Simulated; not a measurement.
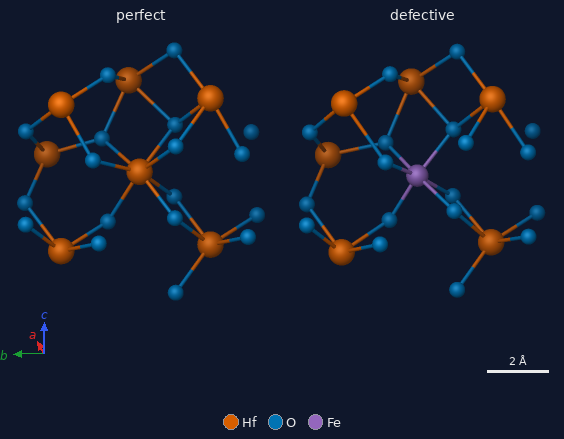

Left: perfect HfO2. Right: the same region with one point defect, after relaxing the atoms in a supercell of 96 sites. A ball-and-stick model of the atoms within 4.6 Å of one point, in a slice 4.2 Å thick across the line of sight, seen from a free direction.

Method: DFT, PBEsol, PAW, plane waves. Settings: plane-wave cutoff 420 eV; k-point mesh 1 × 1 × 1; mesh shifted by (0.25, 0.25, 0.25); collinear spin. Fermi-Dirac smearing of 0.01 eV. A uniform background neutralises the charged cell. The axes drawn are those of the host's conventional cell.

**What kind of defect was made?**

A hafnium atom is replaced by iron.

The charge state of the cell is +1.

**How does the lattice respond?**

In the host the Hf atom has 7 O at 2.04 to 2.23 Å; the Fe atom ends with 6 O at 1.76 to 1.99 Å. Of the host's atoms, an oxygen atom moves furthest from its site, by 0.41 Å. The Fe atom itself moves 0.33 Å from where it was put. The cell's net moment is 3.00 μB.

Limits of the set-up: the cell is charged, on a uniform background, and energies carry no finite-size correction.

Time and hardware: the PBEsol relaxation behind this (96 atoms in its input) needed 14 s (wall time) on one NVIDIA GB200 GPU, with 8 threads of Arm Neoverse V2. The machine was shared, so the time is rough. The program was a development build.
